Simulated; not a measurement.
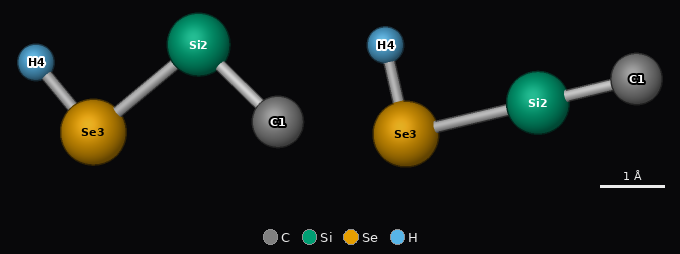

Two geometries of CHSeSi (multiplicity 2), drawn at one scale. One is the start of a relaxation, the other its converged end. A ball-and-stick model, seen at a tilt.

The calculation used UKS PBE0-D4/def2-TZVP. Set-up: force threshold 0.005 eV/Å; at most 200 steps.

> Which geometry has the lower energy?

The left one is the relaxed one. The energy falls by 32.1 kJ/mol in 12 geometry steps. The largest force component goes from 0.81 to 0.0048 eV/Å. The largest move after the best rigid fit is that of Si2, 0.92 Å. By element the largest moves are Si 0.92 Å, C 0.75 Å, Se 0.47 Å, H 0.32 Å. Among the contacts that change: C1–Si2 1.717 → 1.818 Å, Si2–Se3 2.295 → 2.259 Å, Se3–H4 1.450 → 1.472 Å. Among the angles between lasting bonds that change: C1–Si2–Se3 179.7° → 100.0°, Si2–Se3–H4 91.4° → 93.7°.

A run of the PBE0-D4/def2-TZVP relaxation behind this (4 atoms in its input) took 3.3 min of wall time on 2 threads of Intel Xeon Platinum 8259CL. The host was shared, so the time is rough. The program was a development build.
